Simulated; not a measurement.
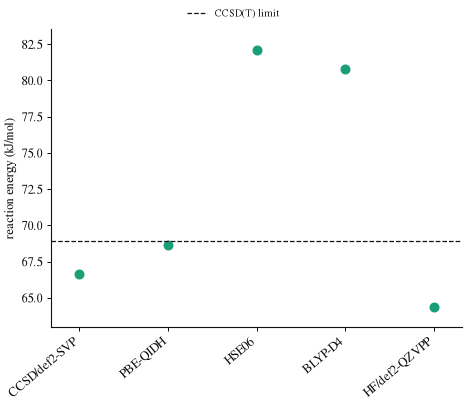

Electronic reaction energy of SnGeH₃F₃ ([F][Sn]([F])([F])[GeH3]) + CH₆BN (BNC) → CH₈BGeN (B[N](C)[GeH3]) + SnHF₃ ([F][SnH]([F])[F]) (SMILES in brackets) at several levels (functionals in def2-TZVPP unless a basis is named), isolated molecules at PBE0-D4 triple-zeta geometries, minima by their frequencies, no zero-point or thermal terms. The line is frozen-core CCSD(T) at the basis limit (MP2 extrapolated from triple and quadruple zeta, plus CCSD(T) less MP2 in a smaller set). PBE-QIDH holds a correlation term that converges slowly with the basis, so part of the distance to the limit is basis error. No dispersion term is added to PBE-QIDH and HSE06. The distance of CCSD/def2-SVP to the limit includes basis error. Core potentials past Kr. The limit lies 10.1 kJ/mol from CCSD(T)/def2-TZVPP, so the line itself is uncertain by a part of that.

### Which level comes closest to the line (CCSD(T) limit), and which misses most?

Closest PBE-QIDH (68.7 kJ/mol), against 68.9 kJ/mol; farthest HSE06 (82.1 kJ/mol).

### Give the values.

```
        level  kJ/mol  less CCSD(T) limit
CCSD/def2-SVP    66.7                −2.3
     PBE-QIDH    68.7                −0.3
        HSE06    82.1                13.2
      BLYP-D4    80.8                11.9
HF/def2-QZVPP    64.4                −4.6
CCSD(T) limit    68.9                 0.0
```

Known limits of this run: no scalar relativity up to krypton; outer-core shells are correlated without core-valence functions, which makes the correlated values less sure; spin-orbit coupling is left out, and with Sn it can shift these values.
